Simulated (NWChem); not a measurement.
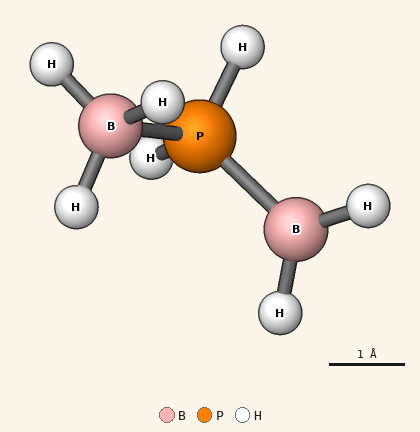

*The structure as given in the input (ball-and-stick view, seen at a tilt).*

Bond lengths as drawn: B–H 1.17 to 1.19 Å, B–P 1.84 to 1.95 Å and H–P 1.38 Å.

# B₂PH₇: excited-state calculation (part 1 of 4)

System: B₂PH₇.
Method: TDA (N12-SX)/6-31G*, RKS (NWChem 7.3.0).

The geometry comes from this level: GFN2-xTB.

## The input
```
echo
start work
title "B2H7P"
memory total 2200 mb

geometry units angstroms noautosym nocenter noautoz
B     -1.337570     0.322430    -1.001140
P      0.153200     0.715070    -0.005340
B      0.882520    -0.916050     0.770480
H     -2.380750     0.267450    -0.477810
H     -1.215440     0.004950    -2.117760
H     -0.139400     1.691490     0.929760
H      1.062190     1.429400    -0.765390
H      1.832650    -0.554150     1.387120
H      0.000570    -1.351600     1.443890
H      1.142040    -1.608990    -0.163820
end

basis cartesian
B library 6-31G*
P library 6-31G*
H library 6-31G*
end

dft
xc n12-sx
grid medium
convergence energy 1e-08 damp 50 ncydp 15
maxiter 50
end

tddft
cis
nroots 5
notriplet
freeze core 7
end

task tddft energy
```

Hardware: 1 thread of Intel Xeon (Sapphire Rapids), 16 GiB of memory available, shared host.

Launch command:
```bash
nwchem work.nw > work.out
```

## The program's output
```
============================== echo of input deck ==============================
echo
start work
title "B2H7P"
memory total 2200 mb

geometry units angstroms noautosym nocenter noautoz
B     -1.337570     0.322430    -1.001140
P      0.153200     0.715070    -0.005340
B      0.882520    -0.916050     0.770480
H     -2.380750     0.267450    -0.477810
H     -1.215440     0.004950    -2.117760
H     -0.139400     1.691490     0.929760
H      1.062190     1.429400    -0.765390
H      1.832650    -0.554150     1.387120
H      0.000570    -1.351600     1.443890
H      1.142040    -1.608990    -0.163820
end

basis cartesian
B library 6-31G*
P library 6-31G*
H library 6-31G*
end

dft
xc n12-sx
grid medium
convergence energy 1e-08 damp 50 ncydp 15
maxiter 50
end

tddft
cis
nroots 5
notriplet
freeze core 7
end

task tddft energy
================================================================================

             Northwest Computational Chemistry Package (NWChem) 7.3.0
             --------------------------------------------------------

           Job information
           ---------------

    nwchem branch   = 7.3.0
    use scalapack   = T
    input           = work.nw
    prefix          = work.
    data base       = ./work.db
    status          = startup
    nproc           =        1

           Memory information
           ------------------

    heap     =     72089596 doubles =      550.0 Mbytes
    stack    =     72089601 doubles =      550.0 Mbytes
    global   =    144179200 doubles =     1100.0 Mbytes (distinct from heap & stack)
    total    =    288358397 doubles =     2200.0 Mbytes
    verify   = yes
    hardfail = no

           Directory information
           ---------------------

  0 permanent = .
  0 scratch   = .

                                NWChem Input Module
                                -------------------

                                       B2H7P
                                       -----

 Scaling coordinates for geometry "geometry" by  1.889725989
 (inverse scale =  0.529177249)

                             Geometry "geometry" -> ""
                             -------------------------

 Output coordinates in angstroms (scale by  1.889725989 to convert to a.u.)

  No.       Tag          Charge          X              Y              Z
 ---- ---------------- ---------- -------------- -------------- --------------
    1 B                    5.0000    -1.33757000     0.32243000    -1.00114000
    2 P                   15.0000     0.15320000     0.71507000    -0.00534000
    3 B                    5.0000     0.88252000    -0.91605000     0.77048000
    4 H                    1.0000    -2.38075000     0.26745000    -0.47781000
    5 H                    1.0000    -1.21544000     0.00495000    -2.11776000
    6 H                    1.0000    -0.13940000     1.69149000     0.92976000
    7 H                    1.0000     1.06219000     1.42940000    -0.76539000
    8 H                    1.0000     1.83265000    -0.55415000     1.38712000
    9 H                    1.0000     0.00057000    -1.35160000     1.44389000
   10 H                    1.0000     1.14204000    -1.60899000    -0.16382000

      Atomic Mass
      -----------

      B                 11.009310
      P                 30.973760
      H                  1.007825

 Effective nuclear repulsion energy (a.u.)      95.7488796732

            Nuclear Dipole moment (a.u.)
            ----------------------------
        X                 Y               Z
 ---------------- ---------------- ----------------
     0.6134239532    14.4308925118    -1.8848315983

            XYZ format geometry
            -------------------
    10
 geometry
 B                    -1.33757000     0.32243000    -1.00114000
 P                     0.15320000     0.71507000    -0.00534000
 B                     0.88252000    -0.91605000     0.77048000
 H                    -2.38075000     0.26745000    -0.47781000
 H                    -1.21544000     0.00495000    -2.11776000
 H                    -0.13940000     1.69149000     0.92976000
 H                     1.06219000     1.42940000    -0.76539000
 H                     1.83265000    -0.55415000     1.38712000
 H                     0.00057000    -1.35160000     1.44389000
 H                     1.14204000    -1.60899000    -0.16382000

 ==============================================================================
                                internuclear distances
 ------------------------------------------------------------------------------
       center one      |      center two      | atomic units |  angstroms
 ------------------------------------------------------------------------------
    2 P                |   1 B                |     3.46814  |     1.83526
    3 B                |   2 P                |     3.68102  |     1.94791
    4 H                |   1 B                |     2.20793  |     1.16838
    5 H                |   1 B                |     2.20584  |     1.16728
    6 H                |   2 P                |     2.61399  |     1.38327
    7 H                |   2 P                |     2.61453  |     1.38355
    8 H                |   3 B                |     2.24708  |     1.18910
    9 H                |   3 B                |     2.25268  |     1.19207
   10 H                |   3 B                |     2.25221  |     1.19182
 ------------------------------------------------------------------------------
                         number of included internuclear distances:          9
 ==============================================================================

 ==============================================================================
                                 internuclear angles
 ------------------------------------------------------------------------------
        center 1       |       center 2       |       center 3       |  degrees
 ------------------------------------------------------------------------------
    2 P                |   1 B                |   4 H                |   119.49
    2 P                |   1 B                |   5 H                |   119.49
    4 H                |   1 B                |   5 H                |   120.60
    1 B                |   2 P                |   3 B                |   109.94
    1 B                |   2 P                |   6 H                |   110.24
    1 B                |   2 P                |   7 H                |   110.25
    3 B                |   2 P                |   6 H                |   113.64
    3 B                |   2 P                |   7 H                |   113.90
    6 H                |   2 P                |   7 H                |    98.39
    2 P                |   3 B                |   8 H                |   104.53
    2 P                |   3 B                |   9 H                |   104.71
    2 P                |   3 B                |  10 H                |   104.84
    8 H                |   3 B                |   9 H                |   114.17
    8 H                |   3 B                |  10 H                |   114.17
    9 H                |   3 B                |  10 H                |   113.05
 ------------------------------------------------------------------------------
                            number of included internuclear angles:         15
 ==============================================================================

                      Basis "ao basis" -> "" (cartesian)
                      -----
  [basis functions not shown]

 Summary of "ao basis" -> "" (cartesian)
 ------------------------------------------------------------------------------
       Tag                 Description            Shells   Functions and Types
 ---------------- ------------------------------  ------  ---------------------
 B                           6-31G*                  6       15   3s2p1d
 P                           6-31G*                  8       19   4s3p1d
 H                           6-31G*                  2        2   2s

                                 NWChem DFT Module
                                 -----------------

                                       B2H7P

 Summary of "ao basis" -> "ao basis" (cartesian)
 ------------------------------------------------------------------------------
       Tag                 Description            Shells   Functions and Types
 ---------------- ------------------------------  ------  ---------------------
 B                           6-31G*                  6       15   3s2p1d
 P                           6-31G*                  8       19   4s3p1d
 H                           6-31G*                  2        2   2s

  int_init: cando_txs set to always be  F
  Caching 1-el integrals
  itol2e modified to match energy
  convergence criterion.
  tol_rho modified to match energy
  convergence criterion.

            General Information
            -------------------
          SCF calculation type: DFT
          Wavefunction type:  closed shell.
          No. of atoms     :    10
          No. of electrons :    32
           Alpha electrons :    16
            Beta electrons :    16
          Charge           :     0
          Spin multiplicity:     1
          Use of symmetry is: off; symmetry adaption is: off
          Maximum number of iterations:  50
          This is a Direct SCF calculation.
          AO basis - number of functions:    63
                     number of shells:    34
          Convergence on energy requested:  1.00D-08
          Convergence on density requested:  1.00D-05
          Convergence on gradient requested:  5.00D-04

              XC Information
              --------------
                       N12-SX Method XC Functional
                     Hartree-Fock (Exact) Exchange  0.250
                        N12-SX Exchange Functional  1.000
                      N12-SX Correlation Potential  1.000

           Range-Separation Parameters
           ---------------------------
           Alpha           :  0.00
           Beta            :  1.00
           Gamma           :  0.11
           Short-Range HF  :     T

             Grid Information
             ----------------
          Grid used for XC integration:  medium
          Radial quadrature: Mura-Knowles
          Angular quadrature: Lebedev.
          Tag              B.-S. Rad. Rad. Pts. Rad. Cut. Ang. Pts.
          ---              ---------- --------- --------- ---------
          B                   0.85       49          10.0       434
          P                   1.00       88           8.0       590
          H                   0.35       45          11.0       434
          Grid pruning is: on
          Number of quadrature shells:   501
          Spatial weights used:  Erf1

          Convergence Information
          -----------------------
          Convergence aids based upon iterative change in
          total energy or number of iterations.
          Levelshifting, if invoked, occurs when the
          HOMO/LUMO gap drops below (HL_TOL):  1.00D-02
          DIIS, if invoked, will attempt to extrapolate
          using up to (NFOCK): 10 stored Fock matrices.

                    Damping(50%)  Levelshifting(0.5)       DIIS
                  --------------- ------------------- ---------------
          dE  on:    start            ASAP                start
          dE off:   15 iters         50 iters            50 iters

      Screening Tolerance Information
      -------------------------------
          Density screening/tol_rho:  1.00D-11
          AO Gaussian exp screening on grid/accAOfunc:  18
          CD Gaussian exp screening on grid/accCDfunc:  20
          XC Gaussian exp screening on grid/accXCfunc:  20
          Schwarz screening/accCoul:  1.00D-09

      Superposition of Atomic Density Guess
      -------------------------------------

 Sum of atomic energies:        -393.16993162

      Non-variational initial energy
      ------------------------------

 Total energy =    -394.681943
 1-e energy   =    -729.560419
 2-e energy   =     239.129596
 HOMO         =      -0.337961
 LUMO         =      -0.051058

   Time after variat. SCF:      0.2
   Time prior to 1st pass:      0.2

 Grid_pts file          = ./work.gridpts.0
 Record size in doubles =  12289        No. of grid_pts per rec  =   3070
 Max. records in memory =    107        Max. recs in file   = *********

           Memory utilization after 1st SCF pass:
           Heap Space remaining (MW):       37.22            37219380
          Stack Space remaining (MW):       72.09            72089012

   convergence    iter        energy       DeltaE   RMS-Dens  Diis-err    time
 ---------------- ----- ----------------- --------- --------- ---------  ------
 d=50,ls=0.0,diis     1   -395.0713695892 -4.91D+02  1.68D-02  5.23D-01     1.9
 d=50,ls=0.0,diis     2   -395.0989279976 -2.76D-02  6.74D-03  1.09D-01     3.4
 d=50,ls=0.0,diis     3   -395.1112152087 -1.23D-02  3.08D-03  3.41D-02     5.2
 d=50,ls=0.0,diis     4   -395.1205653624 -9.35D-03  1.64D-03  8.73D-03     6.9
 d=50,ls=0.0,diis     5   -395.1251683368 -4.60D-03  8.91D-04  2.32D-03     8.7
  Resetting Diis
 d=50,ls=0.0,diis     6   -395.1274384284 -2.27D-03  4.52D-04  5.87D-04    10.3
 d=50,ls=0.0,diis     7   -395.1285605841 -1.12D-03  3.25D-04  1.46D-04    12.1
 d=50,ls=0.0,diis     8   -395.1291164385 -5.56D-04  1.05D-04  2.61D-05    13.8
 d=50,ls=0.0,diis     9   -395.1293942018 -2.78D-04  5.47D-05  8.12D-06    15.5
 d=50,ls=0.0,diis    10   -395.1295337454 -1.40D-04  2.73D-05  2.03D-06    17.2
 d=50,ls=0.0,diis    11   -395.1296035066 -6.98D-05  1.43D-05  5.24D-07    18.9
 d=50,ls=0.0,diis    12   -395.1296383810 -3.49D-05  7.15D-06  1.32D-07    20.7
 d=50,ls=0.0,diis    13   -395.1296558164 -1.74D-05  3.58D-06  3.30D-08    22.4
 d=50,ls=0.0,diis    14   -395.1296645336 -8.72D-06  1.79D-06  8.26D-09    24.1
 d=50,ls=0.0,diis    15   -395.1296688921 -4.36D-06  8.97D-07  2.06D-09    25.8
  Singularity in Pulay matrix. Error and Fock matrices removed.
  Singularity in Pulay matrix. Error and Fock matrices removed.
  Singularity in Pulay matrix. Error and Fock matrices removed.
  Singularity in Pulay matrix. Error and Fock matrices removed.
  Singularity in Pulay matrix. Error and Fock matrices removed.
 d= 0,ls=0.0,diis    16   -395.1296710713 -2.18D-06  4.49D-07  5.16D-10    27.5
  Singularity in Pulay matrix. Error and Fock matrices removed.
  Singularity in Pulay matrix. Error and Fock matrices removed.
  Singularity in Pulay matrix. Error and Fock matrices removed.
  Singularity in Pulay matrix. Error and Fock matrices removed.
 d= 0,ls=0.0,diis    17   -395.1296732505 -2.18D-06  1.87D-10  3.67D-17    29.2
  Singularity in Pulay matrix. Error and Fock matrices removed.
  Singularity in Pulay matrix. Error and Fock matrices removed.
 d= 0,ls=0.0,diis    18   -395.1296732505  2.27D-13  1.44D-10  1.92D-17    31.0

         Total DFT energy =     -395.129673250510
      One electron energy =     -731.624738106577
           Coulomb energy =      274.682037792259
    Exchange-Corr. energy =      -33.935852609435
 Nuclear repulsion energy =       95.748879673243

 Numeric. integr. density =       31.999998448297

     Total iterative time =     30.8s

                       DFT Final Molecular Orbital Analysis
                       ------------------------------------

 Vector    1  Occ=2.000000D+00  E=-7.740482D+01
              MO Center=  1.5D-01,  7.2D-01, -5.3D-03, r^2= 4.1D-03
   Bfn.  Coefficient  Atom+Function         Bfn.  Coefficient  Atom+Function
  ----- ------------  ---------------      ----- ------------  ---------------
    16      0.995909   2 P  s                21     -0.030988   2 P  s
```

Run time: the NWChem run behind this (10 atoms in its input) lasted 32 s of wall time on one thread of Intel Xeon Platinum 8488C (Sapphire Rapids). The machine was shared, so the time is rough.
